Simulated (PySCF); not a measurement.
C$_{6}$H$_{7}$FN$_{2}$Si (SMILES C[SiH2]/C(C#N)=C(/C#N)CF)

```xyz
17

C     2.8061    0.1037   -0.3047
Si    1.1385   -0.7686   -0.5009
C    -0.1872    0.4482    0.1650
C     0.2943    1.7098    0.5545
N     0.7487    2.7203    0.8538
C    -1.5060    0.2019    0.2870
C    -2.3762    1.1942    0.8017
N    -3.0809    1.9977    1.2159
C    -2.2043   -1.0746   -0.0761
F    -1.3833   -1.9478   -0.7362
H     3.6152   -0.5285   -0.6578
H     3.0113    0.3518    0.7335
H     2.8421    1.0312   -0.8704
H     1.0679   -1.9634    0.3413
H     0.8275   -1.0070   -1.9096
H    -3.0586   -0.8696   -0.7340
H    -2.5620   -1.5872    0.8272
```

Geometry: GFN2-xTB.

These are results of PySCF, PBE0/pcSseg-1, SCF density, gas phase, non-relativistic, not measurements.

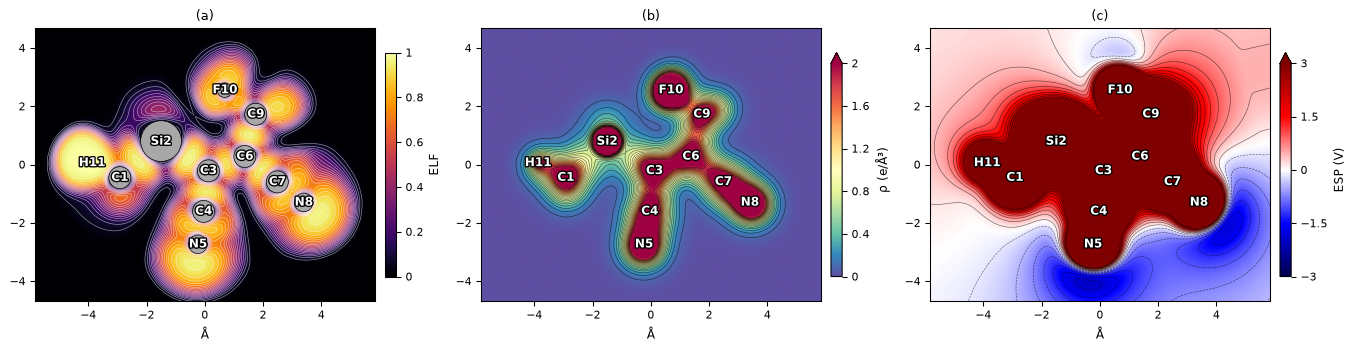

Figure 1. (a) electron localisation function; (b) total electron density; (c) electrostatic potential on the plane of atoms Si2, C1 and H11. Grey discs cover the atomic cores in the ELF map.

Interpret the plot.

Answer.
- Atoms in the plane: C, Si, N, F and H.
- C–N (1.15 Å): the density is about 3.6 e/Å³ at the midpoint; the ELF peaks at about 0.85 between the atoms (a short, multiple covalent bond).
- C–C (1.35 Å): the density is about 2.2 e/Å³ at the midpoint; the ELF peaks at about 0.95 between the atoms: localised, covalent bonding.
- C–F (1.37 Å): ρ is about 2.1 e/Å³ halfway, with its minimum of 1.7 e/Å³ about 0.5 Å from C; the ELF peaks at about 0.85 between the atoms; a shared but strongly polarised pair.
- C–Si (1.89 Å): ρ at the midpoint is about 0.93 e/Å³; the ELF peaks at about 0.95 between the atoms: a covalent bond.
- C–H (1.09 Å): ρ is about 1.9 e/Å³ halfway; the ELF climbs to about 1 towards the hydrogen, as it does in any bond to H (an ordinary covalent bond to hydrogen).
- The ELF also peaks beside N5, N8 and F10, away from the bonds: lone-pair regions.
- In this plane, outside the dense part of the molecule, the potential is most negative (−2.0 V) near N5.

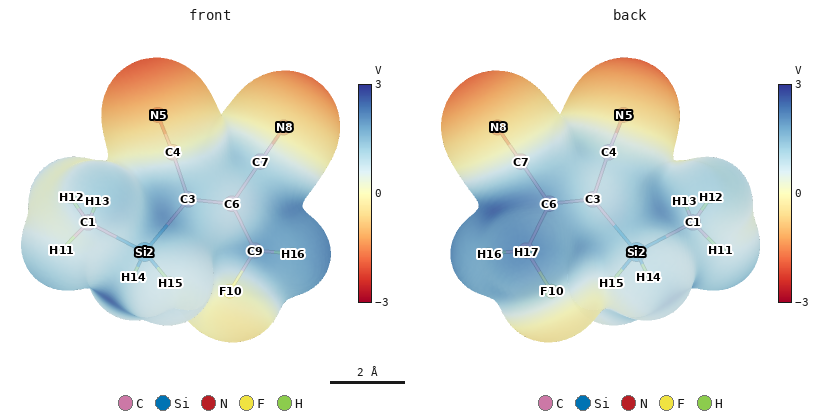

Figure 2. The molecular electrostatic potential painted on the density surface at 0.004 e/bohr³, seen from the front and from behind; the colour scale runs from red (negative) to blue (positive).

Which sites attract a positive test charge, and which a negative one?

Answer. A positive charge is drawn to the negative regions and a negative charge to the positive ones. The most negative region (about −1.9 V) lies over N5, the most positive (about +2.4 V) over Si2, C7 and C9. N5 is a likely acceptor of a hydrogen bond.

Time and hardware: the PBE0/pcSseg-1 NMR shielding run behind this (17 atoms in its input) took 88 s of wall time on one thread of Arm Neoverse N1, with a peak memory of 0.95 GiB. The host was shared with other jobs.
